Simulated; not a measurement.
Geometry relaxation, with input and output: InPH6O3 (part 1 of 2)

- system: InPH6O3
- method: RKS B3LYP-D4/def2-SVP

The input holds or restrains some coordinates. It belongs to a series of runs on one base structure; here: pulled along the bonds that form and break, towards end B. Figures and captions count atoms from 1; the log counts them from 0 in places.

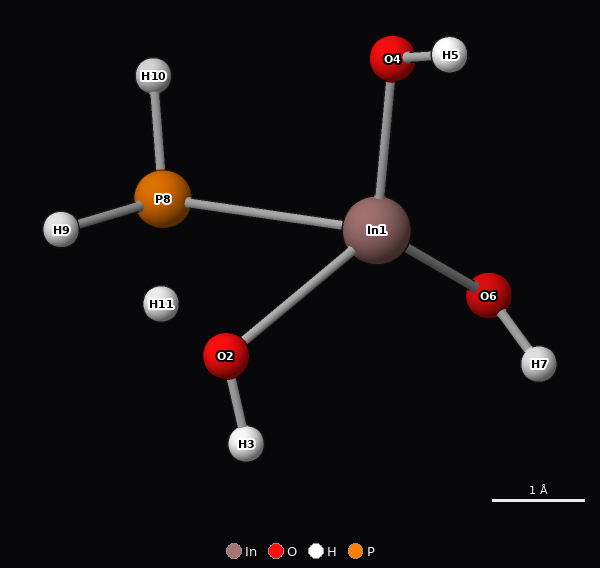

Fig. 1: The input geometry (ball-and-stick view, seen at a tilt; atoms are numbered from 1 in the order of the input). Sticks mark near contacts. Bond lengths as drawn: H–O 1.01 Å, H–P 1.42 Å, In–O 1.99 to 2.34 Å and In–P 2.79 Å.

**Input file**
```yaml
crystal:
  periodic: [false, false, false]
  atoms:
    - { symbol: In, position_ang: [0.0, 0.0, 0.0] }
    - { symbol: O, position_ang: [0.0, 0.0, 2.34] }
    - { symbol: H, position_ang: [-0.9095, -0.2814, 2.6771] }
    - { symbol: O, position_ang: [1.7233, 0.0, -0.995] }
    - { symbol: H, position_ang: [2.0232, -0.9519, -1.1499] }
    - { symbol: O, position_ang: [-1.7233, 0.0, -0.995] }
    - { symbol: H, position_ang: [-2.233, -0.8467, -0.7865] }
    - { symbol: P, position_ang: [0.125, 2.6447, 0.8797] }
    - { symbol: H, position_ang: [0.6855, 2.6845, 2.1839] }
    - { symbol: H, position_ang: [0.9364, 3.4013, -0.0067] }
    - { symbol: H, position_ang: [0.0634, 1.3402, 2.1129] }
basis:
  gaussian: { orbitals: def2-SVP }
hamiltonian:
  xc: b3lyp
  dispersion: d4
relax:
  f_tol: 0.15
  max_steps: 25
  restrain:
    - { distance: [0, 7], at: 2.49, k: 30.0 }
    - { distance: [10, 1], at: 1.01, k: 30.0 }
    - { distance: [0, 1], at: 3.19, k: 30.0 }
    - { distance: [10, 7], at: 2.62, k: 30.0 }
```

Launch command:
```bash
dft run input.yaml --threads 4 --pin off --max-ram 5120MiB --backend cpu --events-out ev --progress --plain --runs-dir out
```

**What the program printed**
```
The last accepted step is kept in [file] (removed where the run ends without a failure and the disk answers)
Engine: dft, aarch64-unknown-linux-gnu
Functional definition: B3LYP
  parameter a0 = 0.2
  parameter ax = 0.72
  parameter ac = 0.81
  exchange = (1 - a0 - ax)*slater_x + ax*b88_x + a0*exact_x
  correlation = (1 - ac)*vwn_rpa_c + ac*lyp_c
1292 factors; integrals over basis functions are off by at most 3.5e-4 eV
mean field evaluation 1: about -20678.4984 eV, gradient 9.0e1 eV
mean field evaluation 2: about -20601.7081 eV, gradient 2.0e2 eV
mean field evaluation 4: about -20692.6643 eV, gradient 2.5e1 eV
mean field evaluation 8: about -20693.8380 eV, gradient 4.4e-1 eV
mean field evaluation 16: about -20693.8384 eV, gradient 7.2e-5 eV
mean field -20693.83844452 eV, -760.4845360486 hartree, gradient 7.2e-5 eV, S^2 0.000000; 0 other end points of the search recorded, 0 dependent functions left out
the calculation of the forces begins
reference -20693.83874534 eV, -760.4845471037 hartree; 33, 33 occupied and 83, 83 virtual orbitals, 1292 factors
relax step   1: F+E_penalty+E_count = -20694.20874430 eV  Δ(F+E_penalty+E_count) = +0.000e0 eV  max|allowed force component| = 3.854e0 eV/Å  E_restraint = 24.21291729 eV  max|allowed force component, restraints' pulls added| = 3.217e1 eV/Å  Δτ_max = 0.0000 Å  (29 SCF iters, accepted)
  distance In 0 - P 7 = 2.7900 Å
  distance H 10 - O 1 = 1.3608 Å
  distance In 0 - O 1 = 2.3400 Å
  distance H 10 - P 7 = 1.7962 Å
these checks for a lower state are left out or cut short: starts, cluster_reference, orbital_swaps, neighbouring_geometries, increment
1292 factors; integrals over basis functions are off by at most 7.4e-4 eV
mean field -20694.76090313 eV, -760.5184357773 hartree, gradient 2.6e-5 eV, S^2 0.000000; 0 other end points of the search recorded, 0 dependent functions left out
[... from here on the field's lines of each further geometry are left out, up to the last ...]
relax step   2: F+E_penalty+E_count = -20695.12334187 eV  Δ(F+E_penalty+E_count) = -9.146e-1 eV  max|allowed force component| = 4.373e0 eV/Å  E_restraint = 10.77531171 eV  max|allowed force component, restraints' pulls added| = 2.079e1 eV/Å  Δτ_max = 0.1948 Å  (36 SCF iters, accepted)
relax step   3: F+E_penalty+E_count = -20695.85805927 eV  Δ(F+E_penalty+E_count) = -7.347e-1 eV  max|allowed force component| = 2.273e0 eV/Å  E_restraint = 3.30073256 eV  max|allowed force component, restraints' pulls added| = 9.516e0 eV/Å  Δτ_max = 0.1948 Å  (31 SCF iters, accepted)
relax step   4: F+E_penalty+E_count = -20696.37785983 eV  Δ(F+E_penalty+E_count) = -5.198e-1 eV  max|allowed force component| = 1.908e0 eV/Å  E_restraint = 0.34565800 eV  max|allowed force component, restraints' pulls added| = 3.362e0 eV/Å  Δτ_max = 0.1944 Å  (30 SCF iters, accepted)
relax step   5: F+E_penalty+E_count = -20696.78837773 eV  Δ(F+E_penalty+E_count) = -4.105e-1 eV  max|allowed force component| = 8.347e-1 eV/Å  E_restraint = 0.03187627 eV  max|allowed force component, restraints' pulls added| = 1.117e0 eV/Å  Δτ_max = 0.1943 Å  (29 SCF iters, accepted)
relax step   6: F+E_penalty+E_count = -20696.88800957 eV  Δ(F+E_penalty+E_count) = -9.963e-2 eV  max|allowed force component| = 8.853e-1 eV/Å  E_restraint = 0.01906721 eV  max|allowed force component, restraints' pulls added| = 6.014e-1 eV/Å  Δτ_max = 0.2000 Å  (29 SCF iters, accepted)
relax step   7: F+E_penalty+E_count = -20696.93814157 eV  Δ(F+E_penalty+E_count) = -5.013e-2 eV  max|allowed force component| = 1.541e0 eV/Å  E_restraint = 0.01390567 eV  max|allowed force component, restraints' pulls added| = 1.541e0 eV/Å  Δτ_max = 0.1950 Å  (30 SCF iters, accepted)
relax step   8: F+E_penalty+E_count = -20697.05029492 eV  Δ(F+E_penalty+E_count) = -1.122e-1 eV  max|allowed force component| = 9.253e-1 eV/Å  E_restraint = 0.01384895 eV  max|allowed force component, restraints' pulls added| = 1.702e-1 eV/Å  Δτ_max = 0.1999 Å  (29 SCF iters, accepted)
relax step   9: F+E_penalty+E_count = -20697.07304778 eV  Δ(F+E_penalty+E_count) = -2.275e-2 eV  max|allowed force component| = 7.566e-1 eV/Å  E_restraint = 0.01590404 eV  max|allowed force component, restraints' pulls added| = 2.116e-1 eV/Å  Δτ_max = 0.1205 Å  (29 SCF iters, accepted)
relax step  10: F+E_penalty+E_count = -20697.08443579 eV  Δ(F+E_penalty+E_count) = -1.139e-2 eV  max|allowed force component| = 1.538e0 eV/Å  E_restraint = 0.00938150 eV  max|allowed force component, restraints' pulls added| = 1.110e0 eV/Å  Δτ_max = 0.1956 Å  (29 SCF iters, accepted)
relax step  11: F+E_penalty+E_count = -20697.12105342 eV  Δ(F+E_penalty+E_count) = -3.662e-2 eV  max|allowed force component| = 1.110e0 eV/Å  E_restraint = 0.00948608 eV  max|allowed force component, restraints' pulls added| = 4.569e-1 eV/Å  Δτ_max = 0.1946 Å  (30 SCF iters, accepted)
relax step  12: F+E_penalty+E_count = -20697.13930515 eV  Δ(F+E_penalty+E_count) = -1.825e-2 eV  max|allowed force component| = 8.709e-1 eV/Å  E_restraint = 0.01197439 eV  max|allowed force component, restraints' pulls added| = 6.600e-1 eV/Å  Δτ_max = 0.1960 Å  (28 SCF iters, accepted)
relax step  13: F+E_penalty+E_count = -20697.18299763 eV  Δ(F+E_penalty+E_count) = -4.369e-2 eV  max|allowed force component| = 8.537e-1 eV/Å  E_restraint = 0.01160876 eV  max|allowed force component, restraints' pulls added| = 4.571e-1 eV/Å  Δτ_max = 0.2000 Å  (31 SCF iters, accepted)
relax step  14: F+E_penalty+E_count = -20697.17877847 eV  Δ(F+E_penalty+E_count) = +4.219e-3 eV  max|allowed force component| = 1.527e0 eV/Å  E_restraint = 0.00969113 eV  max|allowed force component, restraints' pulls added| = 1.439e0 eV/Å  Δτ_max = 0.1951 Å  (31 SCF iters, rejected (line search))
relax step  15: F+E_penalty+E_count = -20697.19624124 eV  Δ(F+E_penalty+E_count) = -1.324e-2 eV  max|allowed force component| = 7.892e-1 eV/Å  E_restraint = 0.01070641 eV  max|allowed force component, restraints' pulls added| = 6.554e-1 eV/Å  Δτ_max = 0.0952 Å  (29 SCF iters, accepted)
relax step  16: F+E_penalty+E_count = -20697.21667390 eV  Δ(F+E_penalty+E_count) = -2.043e-2 eV  max|allowed force component| = 8.173e-1 eV/Å  E_restraint = 0.01127468 eV  max|allowed force component, restraints' pulls added| = 5.799e-1 eV/Å  Δτ_max = 0.0981 Å  (31 SCF iters, accepted)
relax step  17: F+E_penalty+E_count = -20697.24701768 eV  Δ(F+E_penalty+E_count) = -3.034e-2 eV  max|allowed force component| = 8.417e-1 eV/Å  E_restraint = 0.01133942 eV  max|allowed force component, restraints' pulls added| = 4.458e-1 eV/Å  Δτ_max = 0.1465 Å  (30 SCF iters, accepted)
relax step  18: F+E_penalty+E_count = -20697.27187168 eV  Δ(F+E_penalty+E_count) = -2.485e-2 eV  max|allowed force component| = 8.218e-1 eV/Å  E_restraint = 0.01149022 eV  max|allowed force component, restraints' pulls added| = 2.845e-1 eV/Å  Δτ_max = 0.2000 Å  (31 SCF iters, accepted)
relax step  19: F+E_penalty+E_count = -20697.28792995 eV  Δ(F+E_penalty+E_count) = -1.606e-2 eV  max|allowed force component| = 8.876e-1 eV/Å  E_restraint = 0.01232413 eV  max|allowed force component, restraints' pulls added| = 4.319e-1 eV/Å  Δτ_max = 0.1943 Å  (32 SCF iters, accepted)
relax step  20: F+E_penalty+E_count = -20697.30140849 eV  Δ(F+E_penalty+E_count) = -1.348e-2 eV  max|allowed force component| = 9.245e-1 eV/Å  E_restraint = 0.01139624 eV  max|allowed force component, restraints' pulls added| = 1.609e-1 eV/Å  Δτ_max = 0.1015 Å  (33 SCF iters, accepted)
the calculation of the forces begins
reference -20696.94275559 eV, -760.5986173764 hartree; 33, 33 occupied and 83, 83 virtual orbitals, 1290 factors
relax step  21: F+E_penalty+E_count = -20697.30406807 eV  Δ(F+E_penalty+E_count) = -2.660e-3 eV  max|allowed force component| = 8.784e-1 eV/Å  E_restraint = 0.01157721 eV  max|allowed force component, restraints' pulls added| = 1.282e-1 eV/Å  Δτ_max = 0.0594 Å  (32 SCF iters, accepted)
  distance In 0 - P 7 = 2.4943 Å
  distance H 10 - O 1 = 0.9866 Å
  distance In 0 - O 1 = 3.1770 Å
  distance H 10 - P 7 = 2.6259 Å
1290 factors; integrals over basis functions are off by at most 1.1e-3 eV
mean field evaluation 160: about -20697.0062 eV, gradient 1.1e0 eV
```

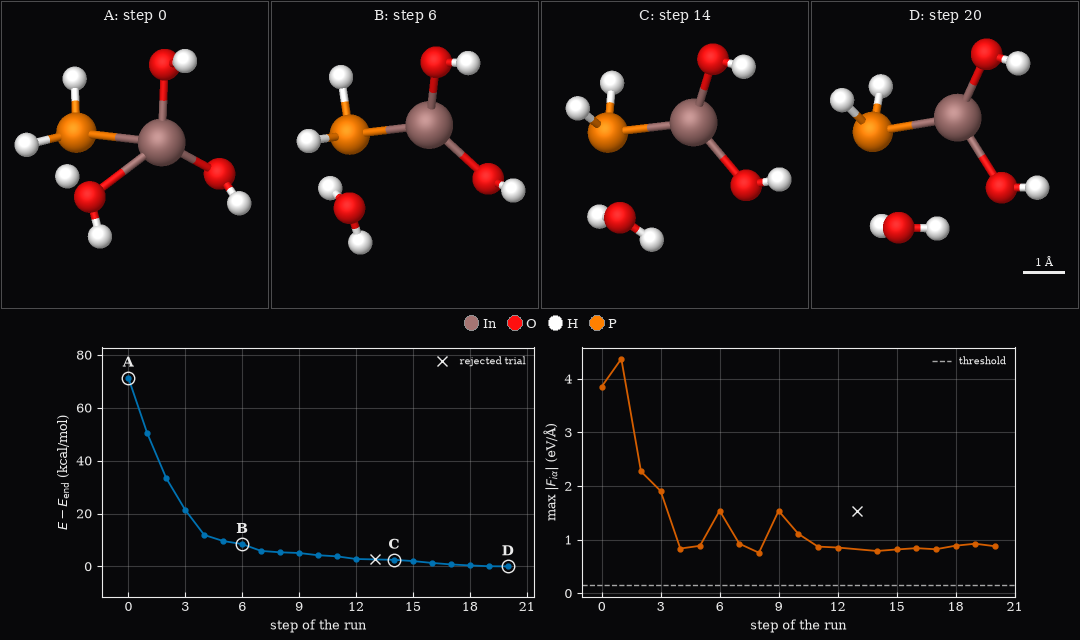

Fig. 2: Frames of the restrained relaxation (ball-and-stick view, seen at a tilt) above the curves, on which the letters mark them (the first geometry is step 0 here and step 1 in the log).

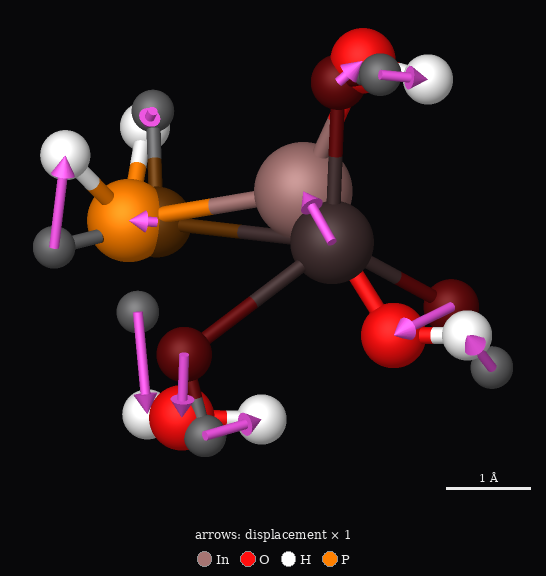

Fig. 3: Start (faint) and end (solid) with the displacements as pink arrows, at true length (ball-and-stick view, seen at a tilt). The two geometries are laid on each other by the best rigid fit. The energy falls by 71.4 kcal/mol in 20 geometry steps. The largest force component goes from 3.9 to 0.88 eV/Å. The line search rejected the trial step at point 13 (counted from 0) and went back. The largest move after the best rigid fit is that of H11, 1.24 Å. By element the largest moves are H 1.24 Å, O 1.06 Å, In 0.82 Å, P 0.35 Å. Among the contacts that change: In1–O2 2.340 → 3.177 Å, O2–H11 1.361 → 0.987 Å, In1–P8 2.790 → 2.494 Å, In1–O6 1.990 → 2.038 Å. New bonds form: O2–H11 (1.36 → 0.99 Å). Bonds break: In1–O2 (2.34 → 3.18 Å). Among the angles that change: O4–In1–P8 96.8° → 132.9°, In1–P8–H9 109.5° → 91.6°, H9–P8–H10 109.4° → 91.9°. (Atoms are counted from 1 in the order of the input.)

```
mean field -20696.94246833 eV, -760.5986068198 hartree, gradient 2.2e-5 eV, S^2 0.000000; 1 other end points of the search recorded, 0 dependent functions left out
the calculation of the forces begins
reference -20696.94275559 eV, -760.5986173764 hartree; 33, 33 occupied and 83, 83 virtual orbitals, 1290 factors
Total energy: -20697.30435533 eV, -760.6119059217 hartree
Atom 0 at     0.367020     0.676532    -0.238780 Å, force    -0.120807    -0.117378     0.293837 eV/Å
Atom 1 at    -0.639288     0.112318     2.721324 Å, force    -0.027054     0.817411    -0.218952 eV/Å
Atom 2 at    -1.168929    -0.222775     1.970898 Å, force    -0.082011    -0.052469    -0.094927 eV/Å
Atom 3 at     1.756657    -0.144445    -1.428461 Å, force     0.030983    -0.031377    -0.047074 eV/Å
Atom 4 at     1.527779    -1.041379    -1.712841 Å, force     0.000088     0.004518     0.006860 eV/Å
Atom 5 at    -1.385945    -0.328662     0.024722 Å, force    -0.082051    -0.099340    -0.017602 eV/Å
Atom 6 at    -1.553855    -1.119879    -0.507859 Å, force     0.050529     0.078039     0.061114 eV/Å
Atom 7 at     0.327518     2.753890     1.141307 Å, force     0.130754     0.266479    -0.112657 eV/Å
Atom 8 at     1.704920     2.600631     1.482754 Å, force     0.034200    -0.037758     0.087193 eV/Å
Atom 9 at     0.643064     3.637723     0.062561 Å, force    -0.046264     0.050298    -0.042668 eV/Å
Atom 10 at    -0.887942     1.066744     2.744874 Å, force     0.111634    -0.878423     0.084877 eV/Å
Dipole moment:    -0.088692     0.058572    -0.431556 e Å
```

**Trajectory as extended XYZ (Å, eV, eV/Å), 21 frames, from step=1 to step=21**
```
11
Properties=species:S:1:pos:R:3:forces:R:3 step=1 energy=-20694.20874
In    0.0000    0.0000    0.0000    0.4997   1.9984   0.9846
O     0.0000    0.0000    2.3400   -1.3120   1.9674  -0.5526
H    -0.9095   -0.2814    2.6771    1.3802   0.7607  -0.3590
O     1.7233    0.0000   -0.9950    0.9803  -2.3674  -0.3227
H     2.0232   -0.9519   -1.1499   -0.3195   1.6975   0.0868
O    -1.7233    0.0000   -0.9950   -1.3994  -2.1231   0.4770
H    -2.2330   -0.8467   -0.7865    0.6877   1.5527  -0.5355
P     0.1250    2.6447    0.8797   -2.4810   0.4617  -0.7823
H     0.6855    2.6845    2.1839    0.8040   0.3727   0.2412
H     0.9364    3.4013   -0.0067    0.9708  -0.4670   0.4577
H     0.0634    1.3402    2.1129    0.1893  -3.8537   0.3048
11
Properties=species:S:1:pos:R:3:forces:R:3 step=2 energy=-20695.12334
In    0.0067    0.0894   -0.1190    0.3737   2.3662   1.6369
O     0.0049    0.0382    2.4898   -0.1759   2.8204  -1.5173
H    -0.9128   -0.2780    2.6806    0.6227   0.9555  -0.0058
O     1.7387   -0.0104   -1.0036    1.5255  -1.7811  -0.6255
H     2.0228   -0.9467   -1.1503   -0.0435   0.9420  -0.0692
O    -1.7387   -0.0092   -0.9997   -1.6046  -1.5650   0.0493
H    -2.2310   -0.8415   -0.7885    0.3282   0.8858  -0.3878
P     0.1038    2.6773    0.7799   -2.2432  -0.5153   1.0756
H     0.6832    2.6875    2.1628    0.2044   0.0298  -1.1941
H     0.9547    3.4053   -0.0135    1.4782   0.2345  -0.2547
H     0.0586    1.1789    2.2220   -0.4657  -4.3728   1.2926
11
Properties=species:S:1:pos:R:3:forces:R:3 step=3 energy=-20695.85806
In    0.0130    0.2032   -0.2270    0.2281   2.1248   1.5642
O     0.0120    0.0651    2.6150   -0.1409   0.1802  -0.8599
H    -0.9114   -0.2627    2.6835    0.5095   0.8552   0.0542
O     1.7643   -0.0254   -1.0143    1.4912  -0.8706  -0.5837
H     2.0260   -0.9460   -1.1531    0.1934  -0.0358  -0.2003
O    -1.7610   -0.0216   -1.0041   -1.2370  -0.7002  -0.2289
H    -2.2315   -0.8400   -0.7910   -0.0611   0.0173  -0.1406
P     0.0749    2.6893    0.6903   -1.9037  -0.5325   2.2731
H     0.6803    2.6835    2.1317   -0.2319  -0.0766  -1.9987
H     0.9776    3.4125   -0.0209    1.6344   0.4287  -0.5713
H     0.0469    1.0329    2.3505   -0.4821  -1.3905   0.6918
```

The B3LYP-D4/def2-SVP relaxation behind this (11 atoms in its input) took 37 s on 4 threads of Arm Neoverse V2, with a peak memory of 0.3 GiB. The host was shared, and the program was a development build.
